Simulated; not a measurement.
# Molecular dynamics of SiH6O2 (part 3 of 3)

The same run, continued: SiH6O2; RKS PBE0-D4/def2-SVP.

Geometry of the input (Å):
```
O  -0.2058  0.0638  -2.2036
H  0.4210  -0.5801  -2.5423
H  -1.0788  -0.2864  -2.3965
Si 0.1495  -0.0164  1.5415
O  0.2533  1.1092  0.3602
H  1.1378  -1.1203  1.3601
H  0.4208  0.6708  2.8270
H  -1.2010  -0.6491  1.6039
H  0.1031  0.8087  -0.5504
```

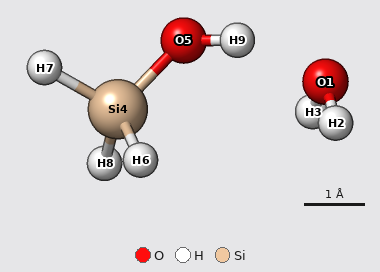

Figure 1. The geometry at step 33 of the log (ball-and-stick view, seen at a tilt; atoms are numbered from 1 in the order of the input).

Trajectory as extended XYZ, continued
```
9
Properties=species:S:1:pos:R:3:forces:R:3 step=25 time_fs=25.0 energy=-12056.59555 temperature=294.6
O    -0.1114    0.0840   -2.1049   -0.6678  -1.1440   0.2249
H     0.1970   -0.8124   -2.3531   -0.0560   0.7000   0.1478
H    -0.9832   -0.1085   -1.6936    0.5739   0.2893  -0.5280
Si    0.1487   -0.0229    1.4917    1.1542  -0.6474   0.3191
O     0.1381    1.1229    0.3071    0.1815  -0.7143  -1.2301
H     0.8473   -1.3495    1.0994   -0.3946   0.5882  -0.1299
H     1.0406    0.4609    2.6125   -0.5330  -0.0141  -0.0199
H    -1.2194   -0.4280    1.9121   -0.1395   0.1100   0.1890
H     0.2755    0.7242   -0.6123   -0.1187   0.8322   1.0269
9
Properties=species:S:1:pos:R:3:forces:R:3 step=26 time_fs=26.0 energy=-12056.58612 temperature=283.4
O    -0.1080    0.0813   -2.1011   -0.7372   1.1198   0.4813
H     0.1719   -0.7816   -2.3310    0.8123  -1.5175  -0.5209
H    -0.9610   -0.0974   -1.6872   -0.2436   0.2336  -0.1469
Si    0.1485   -0.0234    1.4892    1.3170  -0.6453   0.2646
O     0.1343    1.1222    0.3068    0.0996  -0.4739  -0.9010
H     0.8340   -1.3550    1.0928   -0.3942   0.5844  -0.1374
H     1.0603    0.4583    2.5906   -0.5135  -0.0070   0.0449
H    -1.2093   -0.4127    1.9207   -0.3079   0.0634   0.2525
H     0.2712    0.7408   -0.6060   -0.0325   0.6424   0.6630
9
Properties=species:S:1:pos:R:3:forces:R:3 step=27 time_fs=27.0 energy=-12056.51678 temperature=220.3
O    -0.1050    0.0793   -2.0970   -0.4746   2.8789   0.4918
H     0.1546   -0.7652   -2.3140    1.3957  -3.2001  -0.9898
H    -0.9412   -0.0841   -1.6821   -1.1031   0.1503   0.2790
Si    0.1489   -0.0240    1.4867    1.3444  -0.5981   0.2052
O     0.1306    1.1212    0.3060   -0.0418  -0.0857  -0.1607
H     0.8169   -1.3549    1.0849   -0.3545   0.5079  -0.1584
H     1.0751    0.4556    2.5692   -0.4587   0.0129   0.1322
H    -1.2020   -0.3968    1.9318   -0.4159   0.0353   0.2942
H     0.2665    0.7635   -0.5934    0.1084   0.2987  -0.0934
9
Properties=species:S:1:pos:R:3:forces:R:3 step=28 time_fs=28.0 energy=-12056.54068 temperature=242.4
O    -0.1024    0.0790   -2.0926    0.1464   2.2438   0.0661
H     0.1506   -0.7795   -2.3063    1.1209  -2.4917  -0.7747
H    -0.9319   -0.0693   -1.6744   -1.4567   0.0785   0.4641
Si    0.1497   -0.0249    1.4843    1.2186  -0.5009   0.1483
O     0.1269    1.1202    0.3051   -0.2089   0.3325   0.7542
H     0.7964   -1.3500    1.0755   -0.2792   0.3588  -0.1914
H     1.0855    0.4530    2.5489   -0.3734   0.0396   0.2359
H    -1.1988   -0.3806    1.9457   -0.4359   0.0290   0.3041
H     0.2629    0.7891   -0.5816    0.2682  -0.0896  -1.0067
9
Properties=species:S:1:pos:R:3:forces:R:3 step=29 time_fs=29.0 energy=-12056.60964 temperature=310.6
O    -0.0996    0.0801   -2.0882    0.4885   0.0320  -0.3654
H     0.1573   -0.8177   -2.3061    0.3314  -0.2373  -0.1401
H    -0.9365   -0.0537   -1.6622   -1.0131   0.0471   0.2432
Si    0.1509   -0.0259    1.4820    0.9525  -0.3538   0.1075
O     0.1230    1.1193    0.3046   -0.3192   0.5765   1.2780
H     0.7732   -1.3416    1.0642   -0.1762   0.1461  -0.2332
H     1.0924    0.4508    2.5309   -0.2682   0.0649   0.3443
H    -1.1997   -0.3641    1.9625   -0.3617   0.0404   0.2783
H     0.2618    0.8139   -0.5795    0.3660  -0.3159  -1.5126
9
Properties=species:S:1:pos:R:3:forces:R:3 step=30 time_fs=30.0 energy=-12056.60715 temperature=311.7
O    -0.0965    0.0812   -2.0839    0.2386  -1.7927  -0.4439
H     0.1672   -0.8581   -2.3073   -0.3269   1.6169   0.3856
H    -0.9509   -0.0377   -1.6477   -0.1075   0.0370  -0.2171
Si    0.1524   -0.0271    1.4797    0.5932  -0.1682   0.0993
O     0.1190    1.1188    0.3049   -0.2979   0.5394   0.9521
H     0.7483   -1.3318    1.0506   -0.0597  -0.1052  -0.2781
H     1.0967    0.4493    2.5162   -0.1585   0.0795   0.4405
H    -1.2041   -0.3471    1.9820   -0.2109   0.0607   0.2198
H     0.2643    0.8357   -0.5918    0.3296  -0.2674  -1.1582
9
Properties=species:S:1:pos:R:3:forces:R:3 step=31 time_fs=31.0 energy=-12056.56157 temperature=267.5
O    -0.0933    0.0812   -2.0800   -0.2478  -2.6017  -0.2993
H     0.1740   -0.8831   -2.3047   -0.6567   2.4761   0.6425
H    -0.9663   -0.0212   -1.6352    0.7084   0.0123  -0.6270
Si    0.1541   -0.0283    1.4774    0.2111   0.0312   0.1321
O     0.1147    1.1187    0.3058   -0.1697   0.3546   0.0130
H     0.7228   -1.3230    1.0344    0.0499  -0.3510  -0.3157
H     1.0994    0.4485    2.5057   -0.0628   0.0750   0.5038
H    -1.2105   -0.3296    2.0036   -0.0174   0.0799   0.1375
H     0.2699    0.8549   -0.6153    0.1850  -0.0766  -0.1870
9
Properties=species:S:1:pos:R:3:forces:R:3 step=32 time_fs=32.0 energy=-12056.54683 temperature=253.9
O    -0.0902    0.0797   -2.0762   -0.6291  -2.4606  -0.1186
H     0.1746   -0.8845   -2.2960   -0.6835   2.4100   0.6522
H    -0.9749   -0.0047   -1.6287    1.1197  -0.0358  -0.8220
Si    0.1559   -0.0295    1.4752   -0.1204   0.2053   0.2001
O     0.1104    1.1187    0.3067   -0.0235   0.2098  -0.9286
H     0.6978   -1.3176    1.0152    0.1302  -0.5343  -0.3310
H     1.1016    0.4484    2.5000    0.0029   0.0468   0.5162
H    -1.2171   -0.3113    2.0266    0.1811   0.0911   0.0428
H     0.2772    0.8734   -0.6405    0.0225   0.0678   0.7891
9
Properties=species:S:1:pos:R:3:forces:R:3 step=33 time_fs=33.0 energy=-12056.59003 temperature=297.3
O    -0.0875    0.0766   -2.0724   -0.8005  -1.3797   0.0397
H     0.1685   -0.8627   -2.2811   -0.4175   1.4044   0.4249
H    -0.9728    0.0115   -1.6301    1.0317  -0.0922  -0.7588
Si    0.1577   -0.0306    1.4730   -0.3469   0.3113   0.2839
O     0.1060    1.1189    0.3070    0.0765   0.1732  -1.4874
H     0.6740   -1.3173    0.9927    0.1645  -0.6045  -0.3079
H     1.1038    0.4488    2.4992    0.0303  -0.0046   0.4686
H    -1.2219   -0.2921    2.0500    0.3527   0.0911  -0.0531
H     0.2848    0.8926   -0.6583   -0.0910   0.1009   1.3901
9
Properties=species:S:1:pos:R:3:forces:R:3 step=34 time_fs=34.0 energy=-12056.62432 temperature=329.4
O    -0.0853    0.0728   -2.0687   -0.7644   0.6671   0.1714
H     0.1585   -0.8275   -2.2620    0.1422  -0.5967  -0.0285
H    -0.9609    0.0269   -1.6388    0.4450  -0.1342  -0.4487
Si    0.1594   -0.0317    1.4709   -0.4476   0.3252   0.3580
O     0.1017    1.1192    0.3065    0.1011   0.2313  -1.5409
H     0.6517   -1.3227    0.9673    0.1504  -0.5394  -0.2368
H     1.1063    0.4491    2.5029    0.0225  -0.0730   0.3653
H    -1.2234   -0.2720    2.0729    0.4749   0.0798  -0.1405
H     0.2916    0.9128   -0.6627   -0.1242   0.0399   1.5007
9
Properties=species:S:1:pos:R:3:forces:R:3 step=35 time_fs=35.0 energy=-12056.58046 temperature=289.4
O    -0.0836    0.0693   -2.0648   -0.4314   2.9251   0.1615
H     0.1498   -0.7980   -2.2432    0.7673  -2.8468  -0.5093
H    -0.9446    0.0410   -1.6517   -0.5008  -0.1511   0.0254
Si    0.1609   -0.0326    1.4690   -0.4340   0.2577   0.3977
O     0.0974    1.1196    0.3050    0.0279   0.3589  -1.0476
H     0.6308   -1.3334    0.9396    0.1006  -0.3578  -0.1211
H     1.1091    0.4487    2.5101   -0.0079  -0.1489   0.2231
H    -1.2203   -0.2511    2.0945    0.5339   0.0575  -0.2103
H     0.2971    0.9334   -0.6528   -0.0557  -0.0947   1.0807
9
Properties=species:S:1:pos:R:3:forces:R:3 step=36 time_fs=36.0 energy=-12056.55869 temperature=270.5
O    -0.0821    0.0676   -2.0609    0.3477   3.3693  -0.2033
H     0.1484   -0.7956   -2.2293    0.8639  -3.2892  -0.5724
H    -0.9332    0.0536   -1.6645   -1.3592  -0.1640   0.4374
Si    0.1622   -0.0334    1.4672   -0.3362   0.1483   0.3861
O     0.0931    1.1203    0.3028   -0.1604   0.5308  -0.0312
H     0.6109   -1.3475    0.9107    0.0362  -0.1095   0.0236
H     1.1117    0.4469    2.5195   -0.0434  -0.2227   0.0660
H    -1.2121   -0.2296    2.1142    0.5223   0.0251  -0.2544
H     0.3022    0.9531   -0.6325    0.1292  -0.2881   0.1481
9
Properties=species:S:1:pos:R:3:forces:R:3 step=37 time_fs=37.0 energy=-12056.60851 temperature=315.7
O    -0.0804    0.0679   -2.0570    1.0792   1.5060  -0.6821
H     0.1554   -0.8248   -2.2208    0.2846  -1.3890  -0.1644
H    -0.9347    0.0647   -1.6731   -1.4898  -0.2052   0.4973
Si    0.1635   -0.0342    1.4655   -0.1866   0.0390   0.3202
O     0.0888    1.1213    0.3007   -0.4225   0.6953   1.1985
H     0.5913   -1.3626    0.8820   -0.0227   0.1468   0.1757
H     1.1140    0.4430    2.5295   -0.0673  -0.2860  -0.0816
H    -1.1989   -0.2079    2.1314    0.4383  -0.0167  -0.2661
H     0.3085    0.9701   -0.6108    0.3868  -0.4903  -0.9974
9
Properties=species:S:1:pos:R:3:forces:R:3 step=38 time_fs=38.0 energy=-12056.60761 temperature=317.2
O    -0.0780    0.0691   -2.0536    1.0157  -0.6634  -0.7951
H     0.1650   -0.8674   -2.2139   -0.3806   0.8485   0.2656
H    -0.9505    0.0739   -1.6769   -0.7365  -0.2684   0.1730
Si    0.1646   -0.0350    1.4639   -0.0122  -0.0439   0.2109
O     0.0842    1.1226    0.2993   -0.5921   0.7632   1.9037
H     0.5714   -1.3764    0.8549   -0.0634   0.3632   0.3143
H     1.1156    0.4363    2.5388   -0.0672  -0.3333  -0.2005
H    -1.1815   -0.1862    2.1460    0.2869  -0.0656  -0.2416
H     0.3185    0.9824   -0.5986    0.5495  -0.6003  -1.6301
9
Properties=species:S:1:pos:R:3:forces:R:3 step=39 time_fs=39.0 energy=-12056.55696 temperature=267.3
O    -0.0750    0.0700   -2.0506    0.3397  -1.9347  -0.5886
H     0.1711   -0.9018   -2.2044   -0.7557   2.1778   0.4825
H    -0.9734    0.0805   -1.6790    0.3422  -0.3133  -0.2558
Si    0.1658   -0.0358    1.4624    0.1625  -0.0881   0.0751
O     0.0792    1.1245    0.2990   -0.4897   0.6868   1.5303
H     0.5510   -1.3867    0.8308   -0.0806   0.5102   0.4231
H     1.1165    0.4264    2.5461   -0.0372  -0.3619  -0.2794
H    -1.1613   -0.1652    2.1584    0.0830  -0.1176  -0.1828
H     0.3337    0.9889   -0.6019    0.4358  -0.5592  -1.2045
9
Properties=species:S:1:pos:R:3:forces:R:3 step=40 time_fs=40.0 energy=-12056.52428 temperature=234.2
O    -0.0718    0.0696   -2.0480   -0.3784  -2.2594  -0.3254
H     0.1698   -0.9155   -2.1903   -0.8160   2.5149   0.4991
H    -0.9930    0.0841   -1.6837    1.1521  -0.3082  -0.5377
Si    0.1670   -0.0366    1.4609    0.3095  -0.0874  -0.0685
O     0.0739    1.1268    0.2996   -0.1576   0.5271   0.4547
H     0.5297   -1.3921    0.8107   -0.0746   0.5762   0.4916
H     1.1171    0.4130    2.5508    0.0224  -0.3701  -0.3158
H    -1.1403   -0.1453    2.1691   -0.1463  -0.1666  -0.1003
H     0.3532    0.9902   -0.6169    0.0888  -0.4265  -0.0978
```

Summary

- outcome: finished
- mean temperature over the second half: 288 K
- trajectory: 40 steps, 40 fs
- ensemble: nvt_nose_hoover
- temperature in the input: 500 K
- time step: 1.0 fs
- potential energy (last step): −12056.5243 eV
- mean-field energy (last step): −12056.4331 eV
- dispersion energy (last step): −0.0912 eV
- SCF solution under orbital rotations (last step): stable
- largest force (length of the vector) (last step): 2.691 eV/Å
- dipole moment (last step): 2.96 D
- hardware: 4 threads of Arm Neoverse V1, 23 GiB of memory available, shared host
- wall time: 25 s (CPU time 90 s)
- peak memory: 0.45 GiB

Remarks

So short a trajectory is not equilibrated. The mean temperature stays far from the 500 K of the thermostat over the second half: the run isn't equilibrated.
